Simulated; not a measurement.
A series of calculations on BH$_{2}$Cl$_{2}$F

### Relaxation

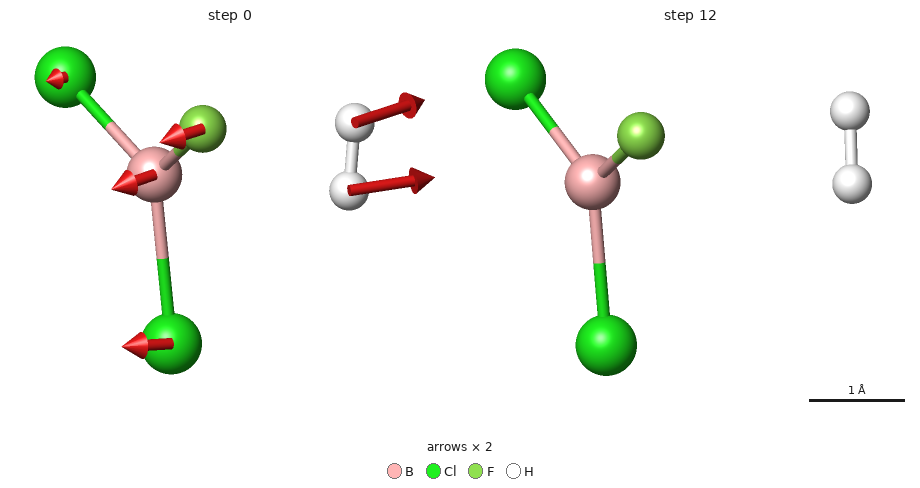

The structure of BH2Cl2F before (left) and after (right) a relaxation, at one scale. The red arrows give the displacements, 2 times their true length.

A ball-and-stick model, seen at a tilt.

The run was meant to prepare an end point of a later path (reaction) calculation, from a guessed geometry; whether the relaxed structure still is that end point isn't judged here.

These are results of RKS PBE-D4/def2-SVP, not measurements. Settings: no spin polarisation; force threshold 0.03 eV/Å; at most 50 steps.

What changed between the two?

Answer. The atom that moves furthest after the best rigid fit is an H atom (0.49 Å). Largest moves by element: H 0.49 Å, Cl 0.30 Å, B 0.27 Å, F 0.27 Å. Some distances before and after: B–Cl 1.821 → 1.754 Å, H–H 0.722 → 0.769 Å, B–Cl 1.749 → 1.753 Å. Over 9 accepted moves (12 points after the start) the energy falls by 4.30 kcal/mol. The largest force component goes from 1.7 to 0.017 eV/Å. The line search rejected the trial steps at points 2, 3, 10 of the run, counted from 0. The forces were under the threshold at step 7 (counted from 0), but the run went on from there. The run took 28 s on 1 thread of Intel(R) Xeon(R) Platinum 8488C (Sapphire Rapids) (shared host), peak memory 0.16 GiB.

Limits of the set-up: the start holds two separate molecules, 2.3 Å apart at their closest, whose relative position is a soft coordinate.

### Relaxation

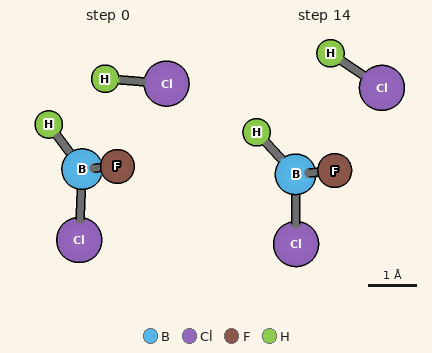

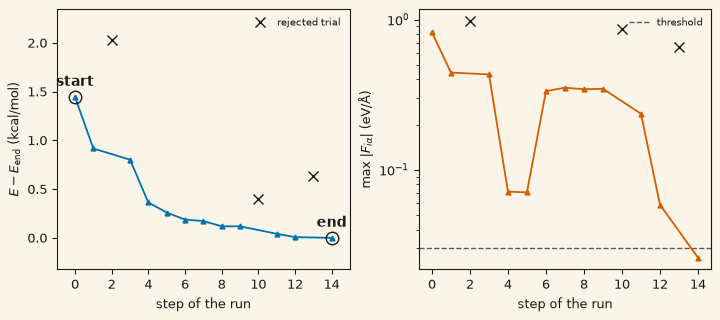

First and last geometry of a relaxation of BH2Cl2F, with the history of the run. Style: ball-and-stick. Shown from a free direction.

The run was meant to prepare an end point of a later path (reaction) calculation, from a guessed geometry; whether the relaxed structure still is that end point isn't judged here.

The calculation used RKS PBE-D4/def2-SVP. Set-up: no spin polarisation; force threshold 0.03 eV/Å; at most 50 steps.

Question: Did the run converge, and what did it change?

Answer: It converged. Over 11 accepted moves (14 points after the start) the energy falls by 1.45 kcal/mol. The largest force component goes from 0.82 to 0.026 eV/Å. The line search rejected the trial steps at points 2, 10, 13 of the run, counted from 0. An H atom moves most after the best rigid fit: 0.70 Å. By element the largest moves are H 0.70 Å, B 0.15 Å, Cl 0.12 Å, F 0.09 Å. Some distances before and after: Cl–H 1.338 → 1.297 Å, B–H 1.202 → 1.212 Å, B–Cl 1.752 → 1.758 Å. The run took 35 s on 1 thread of Intel(R) Xeon(R) Platinum 8488C (Sapphire Rapids) (shared host), peak memory 0.16 GiB.

### Path

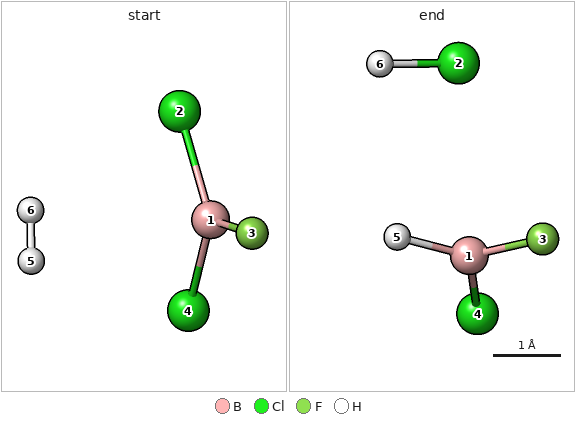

The two relaxed end points of a path for BH$_{2}$Cl$_{2}$F, made up at the start of BCl₂F and H2. Style: ball-and-stick. Shown at a tilt.

Level of theory: RKS PBE-D4/def2-SVP.

Set-up: 9 movable images; climbing image; force threshold 0.03 eV/Å; iteration limit 52.

Start:
```xyz
6

B    -0.0238    0.5297    0.1035
Cl   -0.0050    0.9297    1.8116
F     1.1192    0.2845   -0.5156
Cl   -1.5222    0.4573   -0.8037
H    -0.2915   -2.5680    0.5859
H    -0.1050   -2.2820    1.2746
```

End:
```xyz
6

B    -0.0773   -0.3688   -0.5812
Cl   -0.0233   -0.0995    2.5117
F     1.0820    0.2552   -0.7271
Cl   -1.5644    0.5089   -0.9113
H    -0.1034   -1.5533   -0.3237
H    -0.1420   -1.3912    2.4879
```

Question: What barrier does the band find between them, and by what path?

Answer: The energy climbs by 1.33 eV to image 6 and then falls by 0.66 eV, so the end point sits at +0.67 eV. Breaking: B1–Cl2 (1.75 → 2.13 at the top → 3.11 Å), H5–H6 (0.77 → 1.08 at the top → 2.82 Å). Forming: B1–H5 (3.15 → 1.32 at the top → 1.21 Å), Cl2–H6 (3.26 → 1.55 at the top → 1.30 Å). The band converged in 45 iterations. The largest component of the band force went from 4.9 to 0.02 eV/Å. The climbing image converged on the top of the path. Its vibrational analysis gives one imaginary mode (725i cm⁻¹), as a transition state must have.

Energies of the converged images:

| image | path (Å) | E (eV) |
| --- | --- | --- |
| 0 | 0.00 | 0.000 |
| 1 | 0.36 | 0.010 |
| 2 | 0.72 | 0.058 |
| 3 | 1.08 | 0.190 |
| 4 | 1.44 | 0.477 |
| 5 | 1.79 | 0.965 |
| 6 | 2.15 | 1.328 |
| 7 | 2.60 | 0.959 |
| 8 | 3.05 | 0.731 |
| 9 | 3.51 | 0.684 |
| 10 | 3.96 | 0.669 |

The geometry at the top of the path:

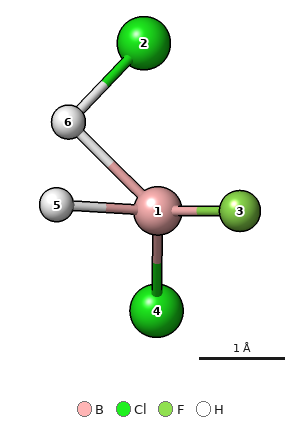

Limits of the set-up: the start holds two separate molecules, 3.0 Å apart at their closest, whose relative position is a soft coordinate.

The run took 11 min on 1 thread of Intel(R) Xeon(R) Platinum 8488C (Sapphire Rapids), with other jobs on the host, peak memory 0.14 GiB.
